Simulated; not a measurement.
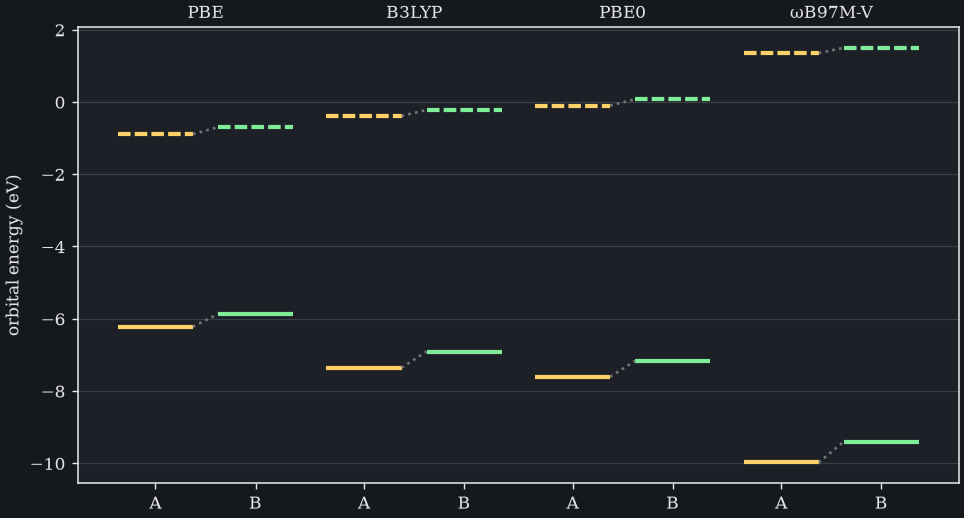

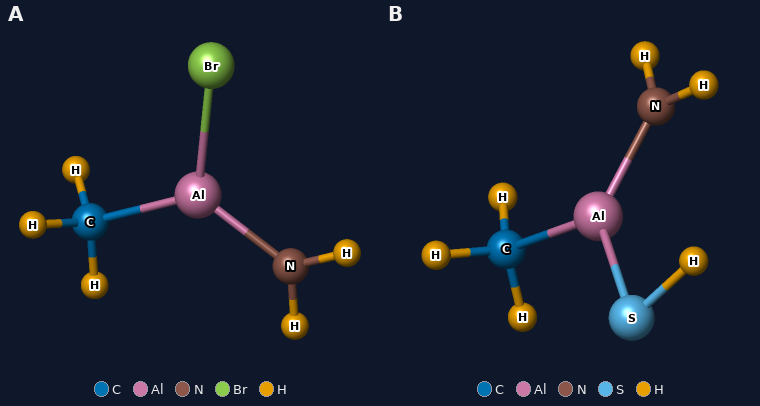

One change: A, CH₅AlBrN (SMILES [CH3][Al]([NH2])[Br]), becomes B, CH₆AlNS (SMILES [CH3][Al]([NH2])[SH]). Br on Al is replaced by SH. HOMO (solid) and LUMO (dashed) computed in def2-TZVPP at PBE0-D4/def2-TZVP geometries, both minima by their frequencies, gas phase. Empty levels above zero depend strongly on the basis.

Q: What does the change do to HOMO and LUMO?

A: PBE: the HOMO rises by 0.35 eV, the LUMO rises by 0.19 eV, and the separation goes from 5.33 to 5.17 eV. B3LYP: the HOMO rises by 0.45 eV, the LUMO rises by 0.17 eV, and the separation goes from 6.97 to 6.69 eV. PBE0: the HOMO rises by 0.44 eV, the LUMO rises by 0.18 eV, and the separation goes from 7.51 to 7.24 eV. ωB97M-V: the HOMO rises by 0.58 eV, the LUMO rises by 0.15 eV, and the separation goes from 11.33 to 10.90 eV.

Q: Do the functionals agree on the effect?

A: They agree on the direction for both levels; the HOMO shift lies between 0.35 and 0.58 eV and the LUMO shift between 0.15 and 0.19 eV, while the separations themselves differ by up to 6.0 eV between functionals.
